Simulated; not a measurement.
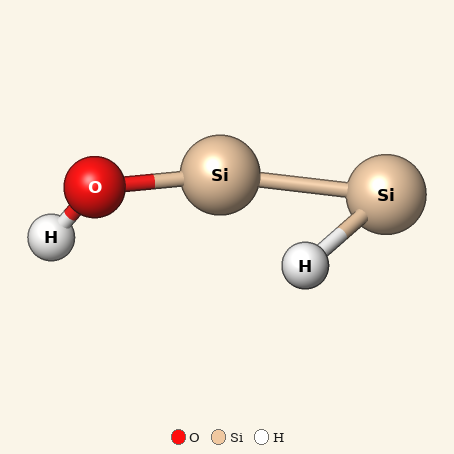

Computed geometry: PBE0-D4/def2-TZVP optimisation. No frequency run is at hand to confirm it as a minimum. Properties computed with RKS PBE0-D4/def2-TZVPP.

Q: Estimate the HOMO energy (Kohn–Sham orbital).

A: −5.75 eV.

Q: What is the LUMO energy (Kohn–Sham orbital)?

A: −1.94 eV.

Run time: the PBE0-D4/def2-TZVPP run behind this (5 atoms in its input) needed 1.4 s on 2 threads of Arm Neoverse V2. The host was shared, so the time is rough. The program was a development build.
